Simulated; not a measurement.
**Run report: Ga$_{2}$SbN, geometry relaxation (part 1 of 2)**

Ga$_{2}$SbN (4 atoms in the cell), computed with DFT PBE, scalar-relativistic, plane waves, PAW, no spin polarisation.

Figures and captions count atoms from 1; the log counts them from 0 in places.

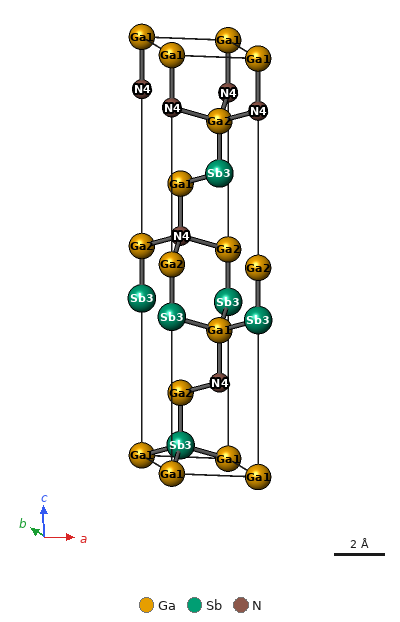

Fig. 1: The structure as given in the input (ball-and-stick view of the cell 3 times as large as that of the calculation, set on its symmetry axes, seen slightly off an axis; atoms are numbered from 1 in the order of the input). An atom can appear more than once, as a periodic image. Near neighbours in the periodic cell (some may lie outside the picture): Ga has 1 N at 2.19 Å and 3 Sb at 2.19 Å; Ga has 3 N at 2.19 Å and 1 Sb at 2.19 Å; Sb has 4 Ga at 2.19 Å; N has 4 Ga at 2.19 Å.

## Input
```yaml
crystal:
  lattice:
    - [1.7844006414, 1.0302241907, 5.8278280908]
    - [-1.7844006414, 1.0302241907, 5.8278280908]
    - [0.0, -2.0604483813, 5.8278280908]
  atoms:
    - { symbol: Ga, position: [0.0, 0.0, 0.0] }
    - { symbol: Ga, position: [0.5, 0.5, 0.5] }
    - { symbol: Sb, position: [0.625, 0.625, 0.625] }
    - { symbol: "N", position: [0.125, 0.125, 0.125] }
basis:
  ecutwfc: 420
kpoints:
  mp_grid: { grid: [6, 6, 6] }
hamiltonian:
  xc: pbe
scf:
  occupations: { method: gaussian, width: 0.1 }
output:
  forces: true
  stress: true
  eigenvalues: true
relax:
  adjacent_minimum: "off"
  f_tol: 0.05
  max_steps: 80
  cell: { stress_tol: 0.5 }
```

Run as:
```bash
dft run input.yaml --threads 4 --pin off --max-ram 12288MiB --backend cpu --events-out ev --progress --plain --runs-dir out
```

## What the program printed
```
basis.fft_grid_basis auto: the FFT boxes are laid along the combinations [[1, 0, -1], [0, 1, -1], [0, 0, 1]] of the cell's own vectors, 3.569, 3.569 and 6.181 Å long. The dense box has 24×24×45 points. Along the cell's own vectors, as sized, it would have 45×45×45, 3.52 times as many. Of the 6 symmetry operations that the crystal satisfies within crystal.symmetry.tolerance (time reversal apart; of a slab, those that keep its plane) the dense box along the cell's own vectors carries 6, and the one as laid loses 4 of those. basis.fft_grid_basis: typed keeps the cell's own vectors: state it where this run's energies or levels are differenced outside the engine with another run's, or held beside a run that keeps those vectors.
Engine: dft, aarch64-unknown-linux-gnu
Pseudopotentials: kind: paw
Pseudopotential: Ga, paw, valence charge 13, recommended cutoff 420 eV (normal), Ga.paw
Pseudopotential: Sb, paw, valence charge 15, recommended cutoff 420 eV (normal), Sb.paw
Pseudopotential: N, paw, valence charge 5, recommended cutoff 420 eV (normal), N.paw
Functional definition: PBE
  parameter kappa = 0.804
  parameter beta = 0.06672455060314922
  exchange = pbe_x(kappa = kappa, mu = beta*pi^2/3)
  correlation = pbe_c(beta = beta)
Crystal: 4 atoms, lattice volume = 64.281 Å³
Basis set: ecut = 420 eV, 1237 PW (Γ), FFT grids on a1−a3, a2−a3, a3, exchange–correlation on 48×48×90 points (8 copies of the dense FFT grid, shifted against one another)
Bands: 28, of which v1, the nominal top of the filled ones, is band 23 counted from 1 (22 counted from 0)
Symmetry: 6 space group operations
Space group: R3m (ITA 160), of the structure as read, at distance tolerance 4.0e-5 Å
k-points: 32 of 216 (time reversal used)
Non-local potential: Ga, projectors of the file, l = 0: 2, l = 1: 2, l = 2: 3, l = 3: 1
Non-local potential: Sb, projectors of the file, l = 0: 2, l = 1: 2, l = 2: 2, l = 3: 2
Non-local potential: N, projectors of the file, l = 0: 2, l = 1: 2, l = 2: 1
PAW form: soft (Blöchl's): semilocal exchange-correlation on the pseudo side does not see the compensation charge
PAW one-centre angular grid: Ga, 590 points (default); XC on 64 Gauss nodes
PAW one-centre angular grid: Sb, 590 points (default); XC on 64 Gauss nodes
PAW one-centre angular grid: N, 110 points (default); XC on 64 Gauss nodes
Initial density: superposition of atomic densities (neutral atoms: chi_scale 0, normalization atom), corrected by the library's trained network
Initial wavefunctions: pseudopotential atomic-orbital guess
Functional: x = pbe(κ = 0.804, μ = 0.2195149727645171), c = pbe(β = 0.06672455060314922)
SCF iter   1: F=—  HF=-14429.207870 eV  |F-HF|=—  |Δ(HF+E_count)|=         —  Δρ=3.69e-3  dr2=1.32e-2  ethr=1.77e-3  ⟨swp⟩=6.4  Hψ=4006  notcnv=0
preconditioner: auto → Kerker (q_TF=auto, 2.580 Å⁻¹)  [metal: Δε(μ)=0.086 eV  Ē_g=19.547 eV  σ=0.100 eV  W_gap=0.41  n_scr=22 (ndim 8)  ℏωp=31.4 eV  f_vac=0.014  D(μ)=0.37/eV (n_scr^D=0)]
SCF iter   2: F=—  HF=-14429.205243 eV  |F-HF|=—  |Δ(HF+E_count)|=   2.63e-3  Δρ=1.88e-3  dr2=4.81e-3  ethr=2.87e-5  ⟨swp⟩=2.0  Hψ=1541  notcnv=0
SCF iter   3: F=—  HF=-14429.204403 eV  |F-HF|=—  |Δ(HF+E_count)|=   8.40e-4  Δρ=7.65e-4  dr2=1.69e-3  ethr=1.05e-5  ⟨swp⟩=2.3  Hψ=1206  notcnv=0
SCF iter   4: F=—  HF=-14429.204030 eV  |F-HF|=—  |Δ(HF+E_count)|=   3.73e-4  Δρ=3.53e-4  dr2=3.46e-4  ethr=3.67e-6  ⟨swp⟩=2.4  Hψ=1398  notcnv=0
SCF iter   5: F=—  HF=-14429.203955 eV  |F-HF|=—  |Δ(HF+E_count)|=   7.52e-5  Δρ=3.12e-4  dr2=1.21e-4  ethr=7.51e-7  ⟨swp⟩=2.0  Hψ=1443  notcnv=0
SCF iter   6: F=—  HF=-14429.203912 eV  |F-HF|=—  |Δ(HF+E_count)|=   4.31e-5  Δρ=1.26e-4  dr2=1.12e-5  ethr=2.62e-7  ⟨swp⟩=2.0  Hψ=1444  notcnv=0
SCF iter   7: F=—  HF=-14429.203915 eV  |F-HF|=—  |Δ(HF+E_count)|=   3.21e-6  Δρ=3.80e-5  dr2=1.19e-6  ethr=2.43e-8  ⟨swp⟩=2.0  Hψ=1448  notcnv=0
SCF iter   8: F=—  HF=-14429.203916 eV  |F-HF|=—  |Δ(HF+E_count)|=   1.79e-7  Δρ=1.61e-5  dr2=2.51e-7  ethr=2.59e-9  ⟨swp⟩=2.0  Hψ=1444  notcnv=0
SCF iter   9: F=—  HF=-14429.203916 eV  |F-HF|=—  |Δ(HF+E_count)|=   1.12e-7  Δρ=1.22e-5  dr2=8.55e-8  ethr=2.17e-10  ⟨swp⟩=9.1  Hψ=4488  notcnv=0
SCF iter  10: F=-14429.203916 eV  HF=-14429.203916 eV  |F-HF|=2.38e-9  |Δ(HF+E_count)|=   3.62e-8  Δρ=4.13e-6  dr2=1.84e-8  ethr=1.86e-10  ⟨swp⟩=4.9  Hψ=3125  notcnv=0
SCF 1 converged in 10 iterations: F = -14429.203916 eV  dr2 = 1.84e-8
  greatest PAW one-centre occupation: 0.997 electrons in one spin orbital (limit 2), on the Sb atom at site 2 (counted from 0), in its partial waves of l = 2
relax step   1: F+E_penalty+E_count = -14429.20391565 eV  Δ(F+E_penalty+E_count) = +0.000e0 eV  max|allowed force component| = 8.156e0 eV/Å  Δτ_max = 0.0000 Å  P = +44.384 GPa  Ω = 64.281 Å³  (10 SCF iters, dr2 threshold 1.00e-7 eV, accepted)
Crystal: 4 atoms, lattice volume = 70.763 Å³
Basis set: ecut = 420 eV, 1411 PW (Γ), FFT grids on a1−a3, a2−a3, a3, exchange–correlation on 48×48×90 points (8 copies of the dense FFT grid, shifted against one another)
Initial density: handed on by an earlier stage of this run
Initial wavefunctions: those handed on with the density
iter 1 solved again at ethr=6.03e-4 eV; its pass at ethr=3.10e-3 eV (dr2=2.77e-1 eV) is discarded
SCF iter   1: F=—  HF=-14432.526377 eV  |F-HF|=—  |Δ(HF+E_count)|=         —  Δρ=2.28e-2  dr2=2.76e-1  ethr=6.03e-4  ⟨swp⟩=1.0  Hψ=5654  notcnv=0
preconditioner: auto → LDOS  [metal: Δε(μ)=0.114 eV  Ē_g=19.013 eV  σ=0.100 eV  W_gap=0.45  n_scr=22 (ndim 8)  ℏωp=29.9 eV  f_vac=0.035  D(μ)=0.69/eV (n_scr^D=2)  β→1.0]
SCF iter   2: F=—  HF=-14432.592841 eV  |F-HF|=—  |Δ(HF+E_count)|=   6.65e-2  Δρ=1.42e-2  dr2=4.12e-1  ethr=6.00e-4  ⟨swp⟩=4.0  Hψ=2049  notcnv=0
SCF iter   3: F=—  HF=-14432.472302 eV  |F-HF|=—  |Δ(HF+E_count)|=   1.21e-1  Δρ=2.75e-3  dr2=6.68e-3  ethr=6.00e-4  ⟨swp⟩=3.1  Hψ=2041  notcnv=0  defer=10
SCF iter   4: F=—  HF=-14432.471480 eV  |F-HF|=—  |Δ(HF+E_count)|=   8.23e-4  Δρ=6.89e-4  dr2=2.22e-4  ethr=1.45e-5  ⟨swp⟩=2.0  Hψ=1681  notcnv=0  defer=10
SCF iter   5: F=—  HF=-14432.471544 eV  |F-HF|=—  |Δ(HF+E_count)|=   6.47e-5  Δρ=2.80e-4  dr2=4.24e-5  ethr=4.84e-7  ⟨swp⟩=2.0  Hψ=1475  notcnv=0  defer=10
SCF iter   6: F=—  HF=-14432.471533 eV  |F-HF|=—  |Δ(HF+E_count)|=   1.17e-5  Δρ=1.13e-4  dr2=8.91e-6  ethr=9.22e-8  ⟨swp⟩=2.0  Hψ=1613  notcnv=0  defer=10
SCF iter   7: F=—  HF=-14432.471534 eV  |F-HF|=—  |Δ(HF+E_count)|=   1.24e-6  Δρ=3.54e-5  dr2=8.16e-7  ethr=1.94e-8  ⟨swp⟩=2.0  Hψ=1610  notcnv=0  defer=10
SCF iter   8: F=-14432.471535 eV  HF=-14432.471535 eV  |F-HF|=6.53e-9  |Δ(HF+E_count)|=   5.79e-7  Δρ=1.06e-5  dr2=5.06e-8  ethr=8.70e-10  ⟨swp⟩=8.8  Hψ=4768  notcnv=0
SCF 2 converged in 8 iterations: F = -14432.471535 eV  dr2 = 5.06e-8
  greatest PAW one-centre occupation: 0.996 electrons in one spin orbital (limit 2), on the Sb atom at site 2 (counted from 0), in its partial waves of l = 2
relax step   2: F+E_penalty+E_count = -14432.47153456 eV  Δ(F+E_penalty+E_count) = -3.268e0 eV  max|allowed force component| = 4.134e0 eV/Å  Δτ_max = 0.1949 Å  P = +16.792 GPa  Ω = 70.763 Å³  energy of the carried Pulay correction = -8.091e-3 eV  (8 SCF iters, dr2 threshold 4.00e-7 eV, accepted)
Crystal: 4 atoms, lattice volume = 74.541 Å³
Basis set: ecut = 420 eV, 1461 PW (Γ), FFT grids on a1−a3, a2−a3, a3, exchange–correlation on 48×48×90 points (8 copies of the dense FFT grid, shifted against one another)
iter 1 solved again at ethr=6.92e-4 eV; its pass at ethr=3.10e-3 eV (dr2=3.18e-1 eV) is discarded
SCF iter   1: F=—  HF=-14433.529305 eV  |F-HF|=—  |Δ(HF+E_count)|=         —  Δρ=1.92e-2  dr2=3.16e-1  ethr=6.92e-4  ⟨swp⟩=1.0  Hψ=5773  notcnv=0
preconditioner: auto → LDOS  [insulator: Δε(μ)=0.133 eV  Ē_g=18.498 eV  σ=0.100 eV  W_gap=0.61  n_scr=22 (ndim 8)  ℏωp=29.2 eV  f_vac=0.031  D(μ)=1.01/eV (n_scr^D=2)  ε∞_Penn≈3.5  β→1.0]
SCF iter   2: F=—  HF=-14433.505238 eV  |F-HF|=—  |Δ(HF+E_count)|=   2.41e-2  Δρ=7.80e-3  dr2=7.82e-2  ethr=6.87e-4  ⟨swp⟩=3.3  Hψ=1810  notcnv=0  defer=1
SCF iter   3: F=—  HF=-14433.486631 eV  |F-HF|=—  |Δ(HF+E_count)|=   1.86e-2  Δρ=2.47e-3  dr2=6.82e-3  ethr=1.70e-4  ⟨swp⟩=2.5  Hψ=1876  notcnv=0  defer=24
SCF iter   4: F=—  HF=-14433.484440 eV  |F-HF|=—  |Δ(HF+E_count)|=   2.19e-3  Δρ=8.24e-4  dr2=9.59e-4  ethr=1.48e-5  ⟨swp⟩=2.0  Hψ=1447  notcnv=0  defer=24
SCF iter   5: F=—  HF=-14433.484263 eV  |F-HF|=—  |Δ(HF+E_count)|=   1.77e-4  Δρ=1.90e-4  dr2=3.47e-5  ethr=2.08e-6  ⟨swp⟩=2.0  Hψ=1448  notcnv=0  defer=24
SCF iter   6: F=—  HF=-14433.484289 eV  |F-HF|=—  |Δ(HF+E_count)|=   2.51e-5  Δρ=5.65e-5  dr2=1.99e-6  ethr=7.53e-8  ⟨swp⟩=2.4  Hψ=1521  notcnv=0  defer=24
SCF iter   7: F=-14433.484289 eV  HF=-14433.484289 eV  |F-HF|=4.09e-8  |Δ(HF+E_count)|=   6.10e-7  Δρ=1.49e-5  dr2=3.39e-7  ethr=8.70e-10  ⟨swp⟩=10.0  Hψ=4876  notcnv=0
SCF 3 converged in 7 iterations: F = -14433.484289 eV  dr2 = 3.39e-7
relax step   3: F+E_penalty+E_count = -14433.48428907 eV  Δ(F+E_penalty+E_count) = -1.013e0 eV  max|allowed force component| = 1.006e0 eV/Å  Δτ_max = 0.1933 Å  P = +6.186 GPa  Ω = 74.541 Å³  energy of the carried Pulay correction = -1.246e-2 eV  (7 SCF iters, dr2 threshold 4.00e-7 eV, accepted)
Crystal: 4 atoms, lattice volume = 76.773 Å³
Basis set: ecut = 420 eV, 1497 PW (Γ), FFT grids on a1−a3, a2−a3, a3, exchange–correlation on 48×48×90 points (8 copies of the dense FFT grid, shifted against one another)
iter 1 solved again at ethr=7.55e-5 eV; its pass at ethr=3.10e-3 eV (dr2=3.47e-2 eV) is discarded
SCF iter   1: F=—  HF=-14433.659029 eV  |F-HF|=—  |Δ(HF+E_count)|=         —  Δρ=9.72e-3  dr2=3.49e-2  ethr=7.55e-5  ⟨swp⟩=2.0  Hψ=5693  notcnv=0
preconditioner: auto → LDOS  [insulator: Δε(μ)=0.131 eV  Ē_g=18.244 eV  σ=0.100 eV  W_gap=0.52  n_scr=22 (ndim 8)  ℏωp=28.7 eV  f_vac=0.023  D(μ)=0.62/eV (n_scr^D=2)  ε∞_Penn≈3.5  β→1.0]
SCF iter   2: F=—  HF=-14433.660256 eV  |F-HF|=—  |Δ(HF+E_count)|=   1.23e-3  Δρ=3.15e-3  dr2=1.33e-2  ethr=7.55e-5  ⟨swp⟩=2.5  Hψ=1655  notcnv=0
SCF iter   3: F=—  HF=-14433.657984 eV  |F-HF|=—  |Δ(HF+E_count)|=   2.27e-3  Δρ=1.41e-3  dr2=5.95e-3  ethr=2.89e-5  ⟨swp⟩=2.0  Hψ=1586  notcnv=0
SCF iter   4: F=—  HF=-14433.656511 eV  |F-HF|=—  |Δ(HF+E_count)|=   1.47e-3  Δρ=4.00e-4  dr2=2.23e-4  ethr=1.29e-5  ⟨swp⟩=2.0  Hψ=1278  notcnv=0
SCF iter   5: F=—  HF=-14433.656452 eV  |F-HF|=—  |Δ(HF+E_count)|=   5.87e-5  Δρ=6.80e-5  dr2=1.02e-5  ethr=4.85e-7  ⟨swp⟩=2.0  Hψ=1297  notcnv=0
SCF iter   6: F=—  HF=-14433.656452 eV  |F-HF|=—  |Δ(HF+E_count)|=   8.24e-8  Δρ=3.27e-5  dr2=5.80e-7  ethr=2.21e-8  ⟨swp⟩=2.0  Hψ=1523  notcnv=0
SCF iter   7: F=-14433.656452 eV  HF=-14433.656452 eV  |F-HF|=2.07e-8  |Δ(HF+E_count)|=   2.29e-7  Δρ=6.49e-6  dr2=2.11e-8  ethr=8.70e-10  ⟨swp⟩=7.4  Hψ=4784  notcnv=0
SCF 4 converged in 7 iterations: F = -14433.656452 eV  dr2 = 2.11e-8
relax step   4: F+E_penalty+E_count = -14433.65645197 eV  Δ(F+E_penalty+E_count) = -1.722e-1 eV  max|allowed force component| = 8.476e-1 eV/Å  Δτ_max = 0.1010 Å  P = +1.858 GPa  Ω = 76.773 Å³  energy of the carried Pulay correction = -1.493e-2 eV  (7 SCF iters, dr2 threshold 4.00e-7 eV, accepted)
Crystal: 4 atoms, lattice volume = 78.621 Å³
Basis set: ecut = 420 eV, 1541 PW (Γ), FFT grids on a1−a3, a2−a3, a3, exchange–correlation on 48×48×90 points (8 copies of the dense FFT grid, shifted against one another)
iter 1 solved again at ethr=2.87e-5 eV; its pass at ethr=3.10e-3 eV (dr2=1.32e-2 eV) is discarded
SCF iter   1: F=—  HF=-14433.686327 eV  |F-HF|=—  |Δ(HF+E_count)|=         —  Δρ=4.45e-3  dr2=1.32e-2  ethr=2.87e-5  ⟨swp⟩=2.0  Hψ=5358  notcnv=0
preconditioner: auto → LDOS  [insulator: Δε(μ)=0.138 eV  Ē_g=14.334 eV  σ=0.100 eV  W_gap=0.50  n_scr=22 (ndim 8)  ℏωp=25.1 eV  f_vac=0.024  D(μ)=0.50/eV (n_scr^D=2)  ε∞_Penn≈4.1  β→1.0]
SCF iter   2: F=—  HF=-14433.684315 eV  |F-HF|=—  |Δ(HF+E_count)|=   2.01e-3  Δρ=2.10e-3  dr2=4.92e-3  ethr=2.87e-5  ⟨swp⟩=2.0  Hψ=1581  notcnv=0
SCF iter   3: F=—  HF=-14433.683147 eV  |F-HF|=—  |Δ(HF+E_count)|=   1.17e-3  Δρ=4.53e-4  dr2=5.50e-4  ethr=1.07e-5  ⟨swp⟩=2.0  Hψ=1618  notcnv=0
SCF iter   4: F=—  HF=-14433.683026 eV  |F-HF|=—  |Δ(HF+E_count)|=   1.21e-4  Δρ=1.37e-4  dr2=2.67e-5  ethr=1.20e-6  ⟨swp⟩=2.0  Hψ=1630  notcnv=0
SCF iter   5: F=—  HF=-14433.683024 eV  |F-HF|=—  |Δ(HF+E_count)|=   1.42e-6  Δρ=2.91e-5  dr2=7.14e-7  ethr=5.80e-8  ⟨swp⟩=2.0  Hψ=1088  notcnv=0
SCF iter   6: F=-14433.683025 eV  HF=-14433.683025 eV  |F-HF|=2.26e-9  |Δ(HF+E_count)|=   4.80e-7  Δρ=1.15e-5  dr2=8.88e-8  ethr=8.70e-10  ⟨swp⟩=7.0  Hψ=4698  notcnv=0
SCF 5 converged in 6 iterations: F = -14433.683025 eV  dr2 = 8.88e-8
relax step   5: F+E_penalty+E_count = -14433.68302493 eV  Δ(F+E_penalty+E_count) = -2.657e-2 eV  max|allowed force component| = 3.339e-1 eV/Å  Δτ_max = 0.0346 Å  P = +0.071 GPa  Ω = 78.621 Å³  energy of the carried Pulay correction = -1.692e-2 eV  (6 SCF iters, dr2 threshold 4.00e-7 eV, accepted)
Crystal: 4 atoms, lattice volume = 78.567 Å³
iter 1 solved again at ethr=3.98e-6 eV; its pass at ethr=3.10e-3 eV (dr2=1.83e-3 eV) is discarded
SCF iter   1: F=—  HF=-14433.688966 eV  |F-HF|=—  |Δ(HF+E_count)|=         —  Δρ=1.48e-3  dr2=1.86e-3  ethr=3.98e-6  ⟨swp⟩=2.0  Hψ=4636  notcnv=0
preconditioner: auto → LDOS  [insulator: Δε(μ)=0.139 eV  Ē_g=14.336 eV  σ=0.100 eV  W_gap=0.52  n_scr=22 (ndim 8)  ℏωp=25.1 eV  f_vac=0.021  D(μ)=0.53/eV (n_scr^D=2)  ε∞_Penn≈4.1  β→1.0]
SCF iter   2: F=—  HF=-14433.689014 eV  |F-HF|=—  |Δ(HF+E_count)|=   4.76e-5  Δρ=7.46e-4  dr2=2.10e-3  ethr=3.98e-6  ⟨swp⟩=2.0  Hψ=1625  notcnv=0
SCF iter   3: F=—  HF=-14433.688558 eV  |F-HF|=—  |Δ(HF+E_count)|=   4.55e-4  Δρ=2.32e-4  dr2=1.38e-4  ethr=3.98e-6  ⟨swp⟩=2.0  Hψ=1619  notcnv=0
SCF iter   4: F=—  HF=-14433.688531 eV  |F-HF|=—  |Δ(HF+E_count)|=   2.72e-5  Δρ=3.78e-5  dr2=1.71e-6  ethr=3.00e-7  ⟨swp⟩=2.2  Hψ=1577  notcnv=0
SCF iter   5: F=-14433.688531 eV  HF=-14433.688531 eV  |F-HF|=9.43e-9  |Δ(HF+E_count)|=   1.08e-7  Δρ=1.10e-5  dr2=9.86e-8  ethr=8.70e-10  ⟨swp⟩=8.0  Hψ=4853  notcnv=0
SCF 6 converged in 5 iterations: F = -14433.688531 eV  dr2 = 9.86e-8
relax step   6: F+E_penalty+E_count = -14433.68853126 eV  Δ(F+E_penalty+E_count) = -5.506e-3 eV  max|allowed force component| = 1.671e-1 eV/Å  Δτ_max = 0.0120 Å  P = +0.017 GPa  Ω = 78.567 Å³  energy of the carried Pulay correction = -1.686e-2 eV  (5 SCF iters, dr2 threshold 4.00e-7 eV, accepted)
Crystal: 4 atoms, lattice volume = 78.912 Å³
iter 1 solved again at ethr=7.49e-6 eV; its pass at ethr=3.10e-3 eV (dr2=3.45e-3 eV) is discarded
SCF iter   1: F=—  HF=-14433.690647 eV  |F-HF|=—  |Δ(HF+E_count)|=         —  Δρ=2.20e-3  dr2=3.44e-3  ethr=7.49e-6  ⟨swp⟩=2.0  Hψ=4622  notcnv=0
preconditioner: auto → LDOS  [metal: Δε(μ)=0.082 eV  Ē_g=14.329 eV  σ=0.100 eV  W_gap=0.39  n_scr=22 (ndim 8)  ℏωp=25.1 eV  f_vac=0.023  D(μ)=0.83/eV (n_scr^D=2)  β→1.0]
SCF iter   2: F=—  HF=-14433.690769 eV  |F-HF|=—  |Δ(HF+E_count)|=   1.22e-4  Δρ=1.13e-3  dr2=3.93e-3  ethr=7.48e-6  ⟨swp⟩=2.3  Hψ=1487  notcnv=0
SCF iter   3: F=—  HF=-14433.689905 eV  |F-HF|=—  |Δ(HF+E_count)|=   8.63e-4  Δρ=2.19e-4  dr2=7.83e-5  ethr=7.48e-6  ⟨swp⟩=2.4  Hψ=1496  notcnv=0
SCF iter   4: F=—  HF=-14433.689891 eV  |F-HF|=—  |Δ(HF+E_count)|=   1.46e-5  Δρ=5.73e-5  dr2=2.22e-6  ethr=1.70e-7  ⟨swp⟩=2.0  Hψ=1630  notcnv=0
SCF iter   5: F=-14433.689891 eV  HF=-14433.689891 eV  |F-HF|=4.47e-8  |Δ(HF+E_count)|=   5.02e-8  Δρ=1.46e-5  dr2=1.68e-7  ethr=8.70e-10  ⟨swp⟩=7.9  Hψ=4861  notcnv=0
SCF 7 converged in 5 iterations: F = -14433.689891 eV  dr2 = 1.68e-7
relax step   7: F+E_penalty+E_count = -14433.68989075 eV  Δ(F+E_penalty+E_count) = -1.359e-3 eV  max|allowed force component| = 5.296e-2 eV/Å  Δτ_max = 0.0216 Å  P = -0.206 GPa  Ω = 78.912 Å³  energy of the carried Pulay correction = -1.723e-2 eV  (5 SCF iters, dr2 threshold 4.00e-7 eV, accepted)
Crystal: 4 atoms, lattice volume = 78.637 Å³
iter 1 solved again at ethr=7.16e-7 eV; its pass at ethr=3.10e-3 eV (dr2=3.29e-4 eV) is discarded
SCF iter   1: F=—  HF=-14433.690736 eV  |F-HF|=—  |Δ(HF+E_count)|=         —  Δρ=6.67e-4  dr2=3.19e-4  ethr=7.16e-7  ⟨swp⟩=2.1  Hψ=4614  notcnv=0
preconditioner: auto → LDOS  [metal: Δε(μ)=0.105 eV  Ē_g=14.335 eV  σ=0.100 eV  W_gap=0.46  n_scr=22 (ndim 8)  ℏωp=25.1 eV  f_vac=0.022  D(μ)=0.70/eV (n_scr^D=2)  β→1.0]
SCF iter   2: F=—  HF=-14433.690720 eV  |F-HF|=—  |Δ(HF+E_count)|=   1.53e-5  Δρ=3.35e-4  dr2=2.75e-4  ethr=6.94e-7  ⟨swp⟩=2.0  Hψ=1472  notcnv=0
SCF iter   3: F=—  HF=-14433.690658 eV  |F-HF|=—  |Δ(HF+E_count)|=   6.27e-5  Δρ=6.49e-5  dr2=1.13e-5  ethr=5.98e-7  ⟨swp⟩=2.6  Hψ=1435  notcnv=0
SCF iter   4: F=—  HF=-14433.690652 eV  |F-HF|=—  |Δ(HF+E_count)|=   6.10e-6  Δρ=1.74e-5  dr2=2.13e-7  ethr=2.45e-8  ⟨swp⟩=2.0  Hψ=1630  notcnv=0
SCF iter   5: F=-14433.690652 eV  HF=-14433.690652 eV  |F-HF|=7.47e-9  |Δ(HF+E_count)|=   5.04e-9  Δρ=5.60e-6  dr2=2.09e-8  ethr=3.81e-10  ⟨swp⟩=6.3  Hψ=4542  notcnv=0
SCF 8 converged in 5 iterations: F = -14433.690652 eV  dr2 = 2.09e-8
relax step   8: F+E_penalty+E_count = -14433.69065168 eV  Δ(F+E_penalty+E_count) = -7.609e-4 eV  max|allowed force component| = 3.862e-3 eV/Å  Δτ_max = 0.0058 Å  P = +0.021 GPa  Ω = 78.637 Å³  energy of the carried Pulay correction = -1.694e-2 eV  (5 SCF iters, dr2 threshold 1.75e-7 eV, accepted)
Basis set: ecut = 420 eV, 1541 PW (Γ), FFT grids on a1−a3, a2−a3, a3, exchange–correlation on 50×50×96 points (8 copies of the dense FFT grid, shifted against one another)
Initial wavefunctions: pseudopotential atomic-orbital guess (no wavefunctions were taken with the density)
iter 1 solved again at ethr=1.30e-6 eV; its pass at ethr=3.10e-3 eV (dr2=5.99e-4 eV) is discarded
```
